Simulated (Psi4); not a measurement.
**Run report: CH3AlO, single-point calculation**

The run: single-point calculation of CH3AlO (Al(CO)H3). Method and program: PBE/aug-cc-pVDZ, RKS (Psi4 1.11).

The geometry comes from this level: GFN2-xTB.

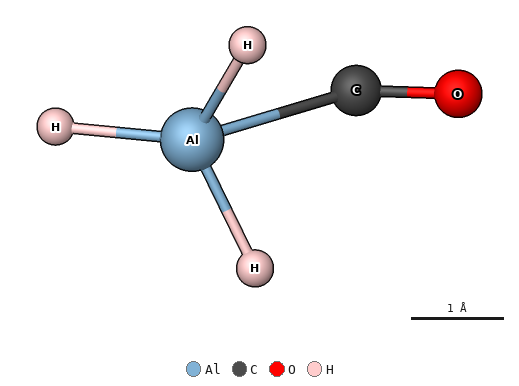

Fig. 1: The input geometry (ball-and-stick view, seen at a tilt). Sticks mark near contacts. Bond lengths as drawn: Al–C 2.09 Å, Al–H 1.54 to 1.58 Å and C–O 1.13 Å.

## Input file (input.inp)
```
memory 1.6 GB

molecule geom {
  Al    -0.37701926    -0.02364047    -1.44690660
  C      0.33788303     0.85880493     2.34293914
  O      1.10101113    -0.00640617     4.12975078
  H      2.57921160    -0.36621003    -1.30016937
  H     -1.47837054     1.48334052    -3.69169337
  H     -2.16271596    -1.94590768    -0.03392058
  units bohr
  symmetry c1
}

set {
  basis aug-cc-pVDZ
  puream true
  scf_type pk
  dft_radial_points 99
  dft_spherical_points 590
}

energy("pbe")
print_variables()
```

Hardware: 1 thread of Intel Xeon @ 2.50GHz (Skylake/Cascade Lake), 64 GiB of memory available, shared host.

Run as:
```bash
psi4 -i input.inp -o input.out -n 1
```

## Log
```
Psi4 1.11 release

   => Loading Basis Set <=

    Name: AUG-CC-PVDZ
    Role: ORBITAL
    Keyword: BASIS

         ---------------------------------------------------------
                                   SCF
                              RKS Reference
                        1 Threads,   1525 MiB Core
         ---------------------------------------------------------

  ==> Geometry <==

    Molecular point group: c1
    Full point group: C1

    Geometry (in Bohr), charge = 0, multiplicity = 1:

       Center              X                  Y                   Z               Mass
    ------------   -----------------  -----------------  -----------------  -----------------
         AL          -0.556716578585    -0.174159179788    -2.310104295348    26.981538530000
         C            0.158185711415     0.708286220212     1.479741444652    12.000000000000
         O            0.921313811415    -0.156924879788     3.266553084652    15.994914619570
         H            2.399514281415    -0.516728739788    -2.163367065348     1.007825032230
         H           -1.658067858585     1.332821810212    -4.554891065348     1.007825032230
         H           -2.342413278585    -2.096426389788    -0.897118275348     1.007825032230

  Running in c1 symmetry.

  Rotational constants: A =      2.25535  B =      0.14899  C =      0.14896 [cm^-1]
  Rotational constants: A =  67613.64095  B =   4466.72497  C =   4465.61120 [MHz]
  Nuclear repulsion =   81.517240354628356

  Charge       = 0
  Multiplicity = 1
  Electrons    = 30
  Nalpha       = 15
  Nbeta        = 15

  ==> Algorithm <==

  SCF Algorithm Type is PK.
  DIIS enabled.
  MOM disabled.
  Fractional occupation disabled.
  Guess Type is SAD.
  Energy threshold   = 1.00e-06
  Density threshold  = 1.00e-06
  Integral threshold = 1.00e-12

  ==> Primary Basis <==

  Basis Set: AUG-CC-PVDZ
    Blend: AUG-CC-PVDZ
    Number of shells: 44
    Number of basis functions: 100
    Number of Cartesian functions: 106
    Spherical Harmonics?: true
    Max angular momentum: 2

  ==> DFT Potential <==

   => LibXC <=

    Version 7.1.2

   => Composite Functional: PBE <=

    PBE GGA Exchange-Correlation Functional

    Deriv               =              1
    GGA                 =           TRUE
    Meta                =          FALSE

    Exchange Hybrid     =          FALSE
    MP2 Hybrid          =          FALSE

   => Exchange Functionals <=

    1.0000     XC_GGA_X_PBE

   => Correlation Functionals <=

    1.0000     XC_GGA_C_PBE

   => LibXC Density Thresholds  <==

    XC_GGA_C_PBE:  1.00E-12
    XC_GGA_X_PBE:  1.00E-15

   => Molecular Quadrature <=

    Radial Scheme          =       TREUTLER
    Pruning Scheme         =           NONE
    Nuclear Scheme         =       TREUTLER

    Blocking Scheme        =         OCTREE
    BS radius alpha        =              1
    Pruning alpha          =              1
    Radial Points          =             99
    Spherical Points       =            590
    Total Points           =         339790
    Total Blocks           =           2515
    Max Points             =            256
    Max Functions          =            100
    Weights Tolerance      =       1.00E-15

  ==> Integral Setup <==

  Using in-core PK algorithm.
   Calculation information:
      Number of atoms:                   6
      Number of AO shells:              44
      Number of primitives:            124
      Number of atomic orbitals:       106
      Number of basis functions:       100

      Integral cutoff                 1.00e-12
      Number of threads:                 1

  Performing in-core PK
  Using 25507550 doubles for integral storage.
  We computed 485210 shell quartets total.
  Whereas there are 490545 unique shell quartets.

  ==> DiskJK: Disk-Based J/K Matrices <==

    J tasked:                  Yes
    K tasked:                   No
    wK tasked:                  No
    Memory [MiB]:              762
    Schwarz Cutoff:          1E-12

  Cached 33.4% of DFT collocation blocks in 0.298 [GiB].

  Minimum eigenvalue in the overlap matrix is 6.6359766586E-04.
  Reciprocal condition number of the overlap matrix is 8.0701462999E-05.
    Using symmetric orthogonalization.

  ==> Pre-Iterations <==

  SCF Guess: Superposition of Atomic Densities via on-the-fly atomic UHF (no occupation information).

   -------------------------
    Irrep   Nso     Nmo
   -------------------------
     A        100     100
   -------------------------
    Total     100     100
   -------------------------

  ==> Iterations <==

                        Total Energy        Delta E     RMS |[F,P]|

   @RKS iter SAD:  -356.67607031089051   -3.56676e+02   0.00000e+00
   @RKS iter   1:  -357.13129236218947   -4.55222e-01   4.23778e-03 DIIS/ADIIS
   @RKS iter   2:  -357.18000097134416   -4.87086e-02   3.63381e-03 DIIS/ADIIS
   @RKS iter   3:  -357.23651996193757   -5.65190e-02   1.79526e-03 DIIS/ADIIS
   @RKS iter   4:  -357.24939640889596   -1.28764e-02   4.78603e-04 DIIS/ADIIS
   @RKS iter   5:  -357.25037300147335   -9.76593e-04   7.03007e-05 DIIS
   @RKS iter   6:  -357.25041326903067   -4.02676e-05   4.07063e-05 DIIS
   @RKS iter   7:  -357.25042746836743   -1.41993e-05   3.22836e-06 DIIS
   @RKS iter   8:  -357.25042755676196   -8.83945e-08   7.40231e-07 DIIS
  Energy and wave function converged.

  ==> Post-Iterations <==

   Electrons on quadrature grid:
      Ntotal   =   29.9999925678 ; deviation = -7.432e-06

    Orbital Energies [Eh]
    ---------------------

    Doubly Occupied:

       1A    -55.389748     2A    -18.897313     3A    -10.043027
       4A     -3.927576     5A     -2.535228     6A     -2.528285
       7A     -2.528026     8A     -1.105013     9A     -0.548714
      10A     -0.472058    11A     -0.457547    12A     -0.436088
      13A     -0.331380    14A     -0.272915    15A     -0.258341

    Virtual:

      16A     -0.111827    17A     -0.096310    18A     -0.039111
      19A     -0.007356    20A      0.009294    21A      0.010829
      22A      0.021257    23A      0.025505    24A      0.033257
      25A      0.046934    26A      0.060343    27A      0.061230
      28A      0.068747    29A      0.071428    30A      0.081471
      31A      0.101635    32A      0.113787    33A      0.120394
      34A      0.146233    35A      0.168505    36A      0.172148
      37A      0.181422    38A      0.206522    39A      0.216266
      40A      0.231797    41A      0.238277    42A      0.242228
      43A      0.243954    44A      0.266433    45A      0.280294
      46A      0.290948    47A      0.302669    48A      0.319638
      49A      0.332291    50A      0.339054    51A      0.369853
      52A      0.384808    53A      0.395606    54A      0.427239
      55A      0.432026    56A      0.493232    57A      0.536450
      58A      0.539522    59A      0.557037    60A      0.575691
      61A      0.586842    62A      0.612776    63A      0.654316
      64A      0.661013    65A      0.676971    66A      0.688957
      67A      0.722049    68A      0.785414    69A      0.873210
      70A      0.919422    71A      0.941844    72A      0.944781
      73A      0.980136    74A      1.039799    75A      1.053554
      76A      1.115746    77A      1.267995    78A      1.366131
      79A      1.377787    80A      1.385521    81A      1.439634
      82A      1.544280    83A      1.580016    84A      1.597632
      85A      1.647072    86A      1.657293    87A      1.659469
      88A      1.719898    89A      1.728065    90A      1.767427
      91A      1.857868    92A      1.993962    93A      2.029287
      94A      2.104475    95A      2.670929    96A      3.111029
      97A      3.112641    98A      3.179365    99A      3.213377
     100A      3.568647

    Final Occupation by Irrep:
              A
    DOCC [    15 ]
    NA   [    15 ]
    NB   [    15 ]

  @RKS Final Energy:  -357.25042755676196

   => Energetics <=

    Nuclear Repulsion Energy =             81.5172403546283562
    One-Electron Energy =                -654.3106239762022369
    Two-Electron Energy =                 248.9188514174199440
    DFT Exchange-Correlation Energy =     -33.3758953526080262
    Empirical Dispersion Energy =           0.0000000000000000
    VV10 Nonlocal Energy =                  0.0000000000000000
    Total Energy =                       -357.2504275567619629

Computation Completed

Properties will be evaluated at   0.000000,   0.000000,   0.000000 [a0]

Properties computed using the SCF density matrix

 Multipole Moments:

 ------------------------------------------------------------------------------------
     Multipole            Electronic (a.u.)      Nuclear  (a.u.)        Total (a.u.)
 ------------------------------------------------------------------------------------

 L = 1.  Multiply by 2.5417464519 to convert [e a0] to [Debye]
 Dipole X            :          0.5483522           -0.5186576            0.0296946
 Dipole Y            :          0.7843499           -0.5500844            0.2342655
 Dipole Z            :          3.0406756           -2.6358589            0.4048167
 Magnitude           :                                                    0.4686562

 ------------------------------------------------------------------------------------

	total time  =         35 seconds =       0.58 minutes

  Variable Map:
  ----------------------------------------------------------------------------
  "CURRENT ENERGY"              =>    -357.250427556762
  "CURRENT REFERENCE ENERGY"    =>    -357.250427556762
  "DD SOLVATION ENERGY"         =>       0.000000000000
  "DFT FUNCTIONAL TOTAL ENERGY" =>    -357.250427556762
  "DFT TOTAL ENERGY"            =>    -357.250427556762
  "DFT VV10 ENERGY"             =>       0.000000000000
  "DFT XC ENERGY"               =>     -33.375895352608
  "GRID ELECTRONS ALPHA"        =>      14.999996283895
  "GRID ELECTRONS BETA"         =>      14.999996283895
  "GRID ELECTRONS TOTAL"        =>      29.999992567790
  "NUCLEAR REPULSION ENERGY"    =>      81.517240354628
  "ONE-ELECTRON ENERGY"         =>    -654.310623976202
  "PCM POLARIZATION ENERGY"     =>       0.000000000000
  "PE ENERGY"                   =>       0.000000000000
  "SCF ITERATION ENERGY"        =>    -357.250427556762
  "SCF ITERATIONS"              =>       8.000000000000
  "SCF TOTAL ENERGY"            =>    -357.250427556762
  "TWO-ELECTRON ENERGY"         =>     248.918851417420
  "XC GRID RADIAL POINTS"       =>      99.000000000000
  "XC GRID SPHERICAL POINTS"    =>     590.000000000000
  "XC GRID TOTAL POINTS"        =>  339790.000000000000

  Array Variable Map:
  ----------------------------------------------------------------------------
  "CURRENT DIPOLE"              =>       0.029694625600 ... 0.404816690524 1 by 3
  "SCF DIPOLE"                  =>       0.029694625600 ... 0.404816690524 1 by 3
  "SCF TOTAL ENERGIES"          =>    -356.676070310891 ... -357.250427556762 1 by 9

    Psi4 run time: 0:00:35.01
```

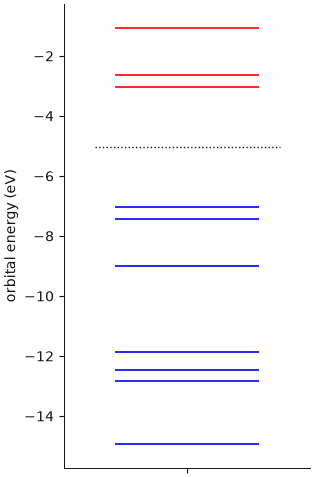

Fig. 2: Orbital energies near the frontier; the dotted line parts filled from empty levels, and levels within 0.02 eV of each other stand side by side. Highest filled −7.03 eV, lowest empty −3.04 eV, 3.99 eV apart.

## Key numbers

```json
{"quantity": "outcome", "value": "converged"}
{"quantity": "total energy", "value": "−357.250428 hartree"}
{"quantity": "basis functions", "value": "100"}
{"quantity": "HOMO", "value": "−7.03 eV"}
{"quantity": "LUMO", "value": "−3.04 eV"}
{"quantity": "dipole moment", "value": "1.19 D"}
{"quantity": "wall time", "value": "37 s"}
{"quantity": "peak memory", "value": "0.8 GiB"}
```
